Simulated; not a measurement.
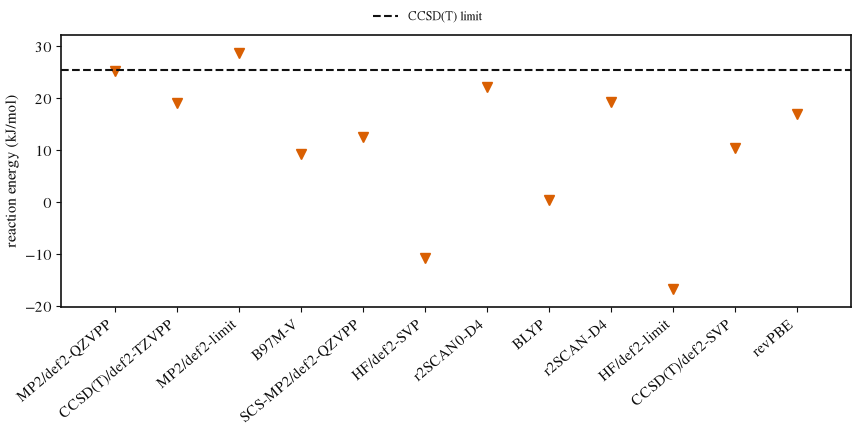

Electronic reaction energy of CH₁₁GaGe₂Si (C[SiH]([GaH2])[GeH2][GeH3]) + H₂O (O) → Ge₂H₆O ([OH][GeH2][GeH3]) + CH₇GaSi (C[SiH2][GaH2]) (SMILES in brackets) at several levels (functionals in def2-TZVPP unless a basis is named), isolated molecules at PBE0-D4 triple-zeta geometries, minima by their frequencies, no zero-point or thermal terms. The line is frozen-core CCSD(T) at the basis limit (MP2 extrapolated from triple and quadruple zeta, plus CCSD(T) less MP2 in a smaller set). No dispersion term is added to BLYP and revPBE. The distance of MP2/def2-QZVPP, CCSD(T)/def2-TZVPP, SCS-MP2/def2-QZVPP, HF/def2-SVP and CCSD(T)/def2-SVP to the limit includes basis error. The limit lies 6.2 kJ/mol from CCSD(T)/def2-TZVPP, so the line itself is uncertain by a part of that.

### What do zero-point energy and temperature add?

Zero-point change −2.6 kJ/mol; at 298.15 K and 1 bar the CCSD(T) limit plus thermal terms gives an enthalpy of reaction of 18.1 and a free energy of 15.1 kJ/mol (harmonic PBE0-D4 modes, ideal gas).

### Give the values.

| level | kJ/mol | less CCSD(T) limit |
| --- | --- | --- |
| MP2/def2-QZVPP | 25.3 | −0.1 |
| CCSD(T)/def2-TZVPP | 19.2 | −6.2 |
| MP2/def2-limit | 28.6 | 3.2 |
| B97M-V | 9.3 | −16.1 |
| SCS-MP2/def2-QZVPP | 12.6 | −12.8 |
| HF/def2-SVP | −10.7 | −36.1 |
| r2SCAN0-D4 | 22.1 | −3.3 |
| BLYP | 0.4 | −25.1 |
| r2SCAN-D4 | 19.2 | −6.2 |
| HF/def2-limit | −16.6 | −42.0 |
| CCSD(T)/def2-SVP | 10.4 | −15.0 |
| revPBE | 16.9 | −8.5 |
| CCSD(T) limit | 25.4 | 0.0 |

Note: no scalar relativity up to krypton; outer-core shells are correlated without core-valence functions, which makes the correlated values less sure; one conformer of each flexible molecule.
